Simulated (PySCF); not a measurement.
## Electronic structure of C₃H₇GaO (SMILES C=[CH][GaH][O]C) in real space

```xyz
12

C     2.9399   -0.0105   -0.0848
C     1.7294    0.5237   -0.0241
Ga    0.1498   -0.7169    0.0762
O    -1.4171   -0.0470    0.1571
C    -2.7848    0.2887    0.2489
H     3.0736   -1.0867   -0.0829
H     3.8469    0.5775   -0.1382
H     1.5942    1.6029   -0.0258
H     0.3061   -2.2785    0.0905
H    -2.8958    1.2091    0.8275
H    -3.3454   -0.5095    0.7401
H    -3.1956    0.4464   -0.7515
```

Geometry: GFN2-xTB.

Theory: wB97X-D/def2-SVPD, SCF density, gas phase in PySCF.

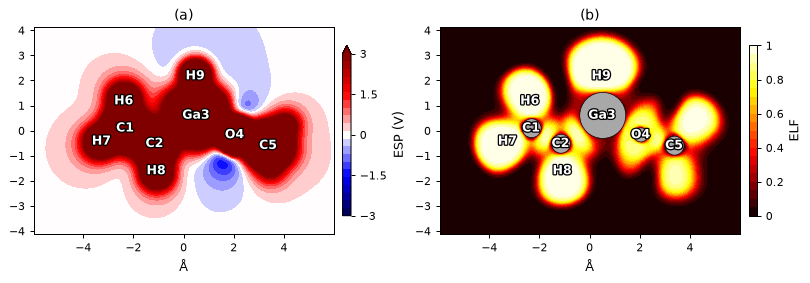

Figure 1. (a) molecular electrostatic potential; (b) electron localisation function on the plane of atoms C2, Ga3 and O4. Grey discs cover the atomic cores in the ELF map.

> What do the fields say about this system?

Atoms in the plane: C, Ga, O and H.
C–C (1.32 Å): the ELF peaks at about 0.90 between the atoms; a short, multiple covalent bond.
C–O (1.41 Å): the ELF peaks at about 0.90 between the atoms: a polar covalent bond.
Ga–O (1.71 Å): the ELF peaks at about 0.80 in the valence shell of O, 0.6 Å from its nucleus, and is about 0.15 at the midpoint.
C–Ga (2.01 Å): the ELF peaks at about 0.95 in the valence shell of C, 0.7 Å from its nucleus, and is about 0.60 at the midpoint.
C–H (1.08 Å): the ELF climbs to about 1 towards the hydrogen, as it does in any bond to H: an ordinary covalent bond to hydrogen.
The ELF also peaks beside O4, away from the bonds: lone-pair regions.
In this plane, outside the dense part of the molecule, the potential is most negative (−1.5 V) near O4.

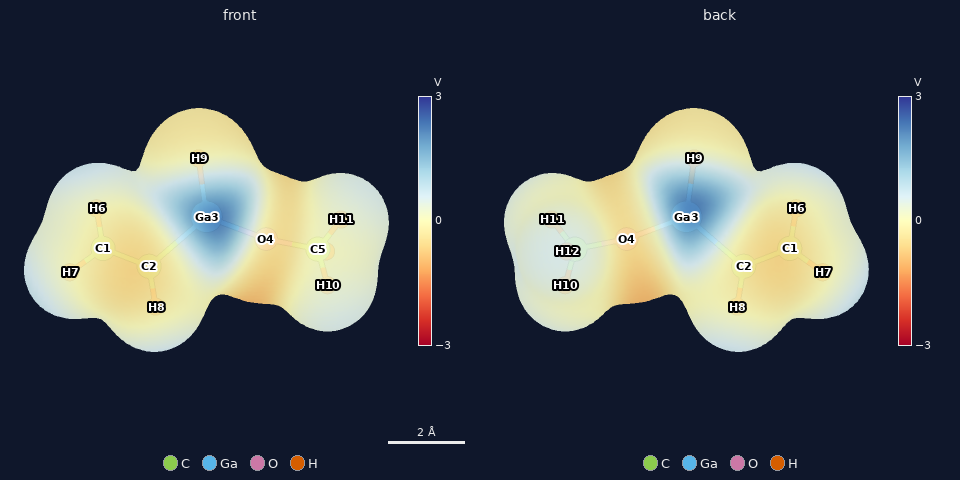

Figure 2. The molecular electrostatic potential painted on the density surface at 0.002 e/bohr³, seen from the front and from behind; the colour scale runs from red (negative) to blue (positive).

> Where is the surface potential most negative and most positive?

The most negative region (about −0.9 V) lies over O4, the most positive (about +2.2 V) over Ga3.

> What dipole moment does the calculation give?

Its dipole moment is 0.32 D.

Run time: the TDDFT wB97X-D/def2-SVPD run behind this (12 atoms in its input) took 27 s of wall time on one thread of Arm Neoverse V2, with a peak memory of 0.8 GiB. The host was shared, so the time is rough.
